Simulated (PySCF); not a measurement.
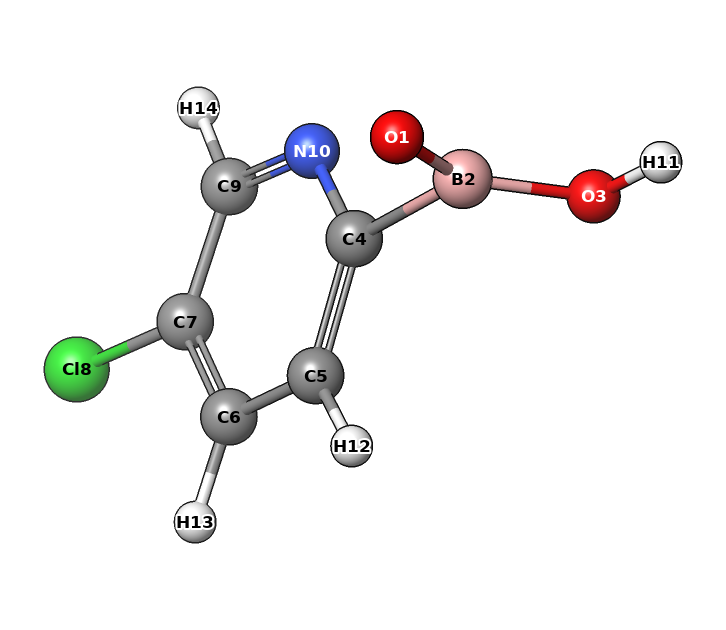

State: neutral, doublet. Computed geometry: GFN2-xTB optimisation. No frequency run is at hand to confirm it as a minimum. Method: UKS B3LYP, pcH-1 on B C Cl H N O, non-relativistic (PySCF 2.14.0). Fermi-contact and spin-dipolar terms alone, no spin-orbit part.

Question. Which nucleus has the largest dipolar (anisotropic) hyperfine coupling?

Answer. 17O at O1: principal values −175.1, 84.0, 91.0 MHz.

List the isotropic and dipolar parts for the nuclei with the largest dipolar parts, one of each equivalent set.

```csv
atom,isotope,a_iso (MHz),dipolar part (MHz)
O1,17O,−35.1,"−175.1, 84.0, 91.0"
C4,13C,197.6,"−23.3, −21.0, 44.3"
B2,11B,−30.8,"−10.8, −2.7, 13.5"
O3,17O,−33.7,"−12.5, 5.7, 6.8"
N10,14N,54.7,"−6.9, −5.4, 12.3"
C5,13C,33.7,"−6.4, −5.7, 12.0"
C9,13C,28.7,"−5.4, −3.2, 8.6"
H12,1H,−3.6,"−3.9, −1.8, 5.7"
```

The geometry is semi-empirical. Around B such bond lengths and angles can be off by a tenth of an ångström or more and by several degrees, and values that hang on the shape move with them.

Timing: the PySCF run behind this (14 atoms in its input) needed 2.2 min of wall time on one thread of Arm Neoverse V1, with a peak memory of 1 GiB. The host was shared with other jobs.
